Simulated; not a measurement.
**GeH₅N···HCl: density, localisation and related maps**

```xyz
9

Ge   -0.7055    0.8540   -0.2731
Cl    1.5440   -1.8952   -1.4520
H    -1.6319   -0.0388   -1.1300
H    -1.5480    1.8549    0.5759
H     0.3448    1.6159   -1.1135
H     1.0571   -1.2904   -0.3211
N     0.2850   -0.3382    0.8336
H    -0.3141   -0.9077    1.4477
H     0.9686    0.1457    1.4325
```

Theory: UKS BLYP-D4/def2-SVP.

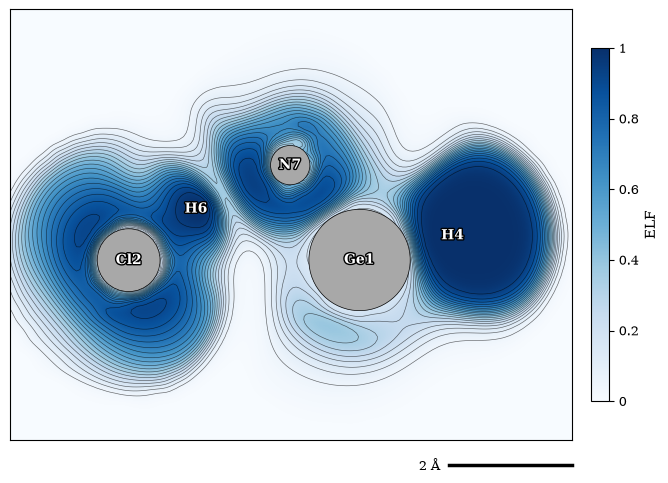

Figure 1. Electron localisation function on the plane of atoms H4, Ge1 and N7. Grey discs cover the atomic cores.

What does the map show?

Answer. The plane passes through Ge, Cl, H and N nuclei.
N7···H6 (1.68 Å): the ELF climbs to about 1 towards the hydrogen, whose own shell it is.
Ge–N (1.90 Å): the ELF peaks at about 0.90 in the valence shell of N, 0.7 Å from its nucleus, and is about 0.50 at the midpoint.
Cl–H (1.37 Å): the ELF climbs to about 1 towards the hydrogen; an ordinary covalent bond to hydrogen.
Ge–H (1.56 Å): the ELF climbs to about 1 towards the hydrogen.
The ELF also peaks beside Cl2, away from the bonds: lone-pair regions.

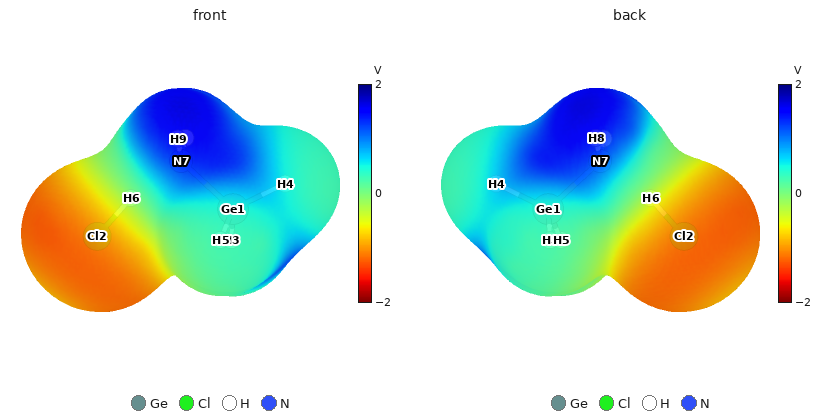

Figure 2. The molecular electrostatic potential painted on the density surface at 0.001 e/bohr³, seen from the front and from behind; the colour scale runs from red (negative) to blue (positive).

Which sites attract a positive test charge, and which a negative one?

Answer. A positive charge is drawn to the negative regions and a negative charge to the positive ones. The most negative region (about −1.3 V) lies over Cl2, the most positive (about +1.6 V) over H8 and H9.

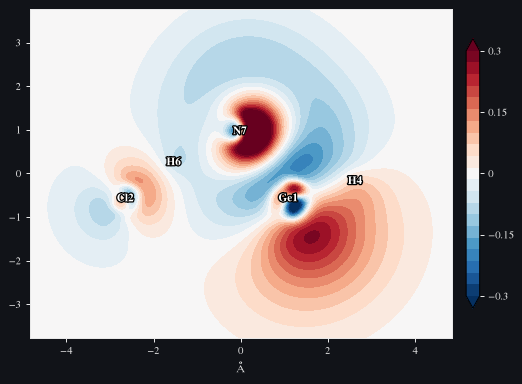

Figure 3. The LUMO on the plane of atoms H4, Ge1 and N7 (values in Å⁻³ᐟ²; the overall sign is arbitrary).

What is the character of this orbital?

Answer. By Hirshfeld shares it lies mainly on Ge1 (about 45 %), N7 (about 20 %), H8 (about 10 %) and H9 (about 10 %). Its energy is −0.70 eV.

Run time: the BLYP-D4/def2-SVP relaxation behind this (9 atoms in its input) took 41 s (wall time) on 2 threads of Arm Neoverse V1, with a peak memory of 0.16 GiB. The command was `dft run input.yaml --threads 2 --pin off --max-ram 3072MiB --backend cpu --events-out ev --progress --plain --runs-dir out`. The host was shared, and the program was a development build.
